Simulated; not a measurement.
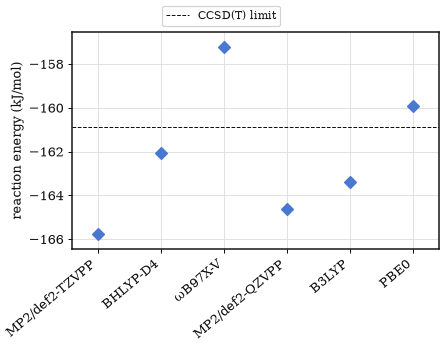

Electronic reaction energy of C₂H₅BF₂O (BCOC(F)F) + C₂H₇N (CCN) → C₂H₈BN (BNCC) + C₂H₄F₂O (COC(F)F) (SMILES in brackets) at several levels (functionals in def2-TZVPP unless a basis is named), isolated molecules at PBE0-D4 triple-zeta geometries, minima by their frequencies, no zero-point or thermal terms. The line is frozen-core CCSD(T) at the basis limit (MP2 extrapolated from triple and quadruple zeta, plus CCSD(T) less MP2 in a smaller set). No dispersion term is added to B3LYP and PBE0. The distance of MP2/def2-TZVPP and MP2/def2-QZVPP to the limit includes basis error.

### What do zero-point energy and temperature add?

Zero-point change 7.0 kJ/mol; at 298.15 K and 1 bar the CCSD(T) limit plus thermal terms gives an enthalpy of reaction of −154.8 and a free energy of −154.0 kJ/mol (harmonic PBE0-D4 modes, ideal gas).

### Give the values.

| level | kJ/mol | less CCSD(T) limit |
| --- | --- | --- |
| MP2/def2-TZVPP | −165.8 | −4.9 |
| BHLYP-D4 | −162.1 | −1.2 |
| ωB97X-V | −157.2 | 3.6 |
| MP2/def2-QZVPP | −164.6 | −3.8 |
| B3LYP | −163.4 | −2.5 |
| PBE0 | −159.9 | 0.9 |
| CCSD(T) limit | −160.9 | 0.0 |

Caveats: one conformer of each flexible molecule.
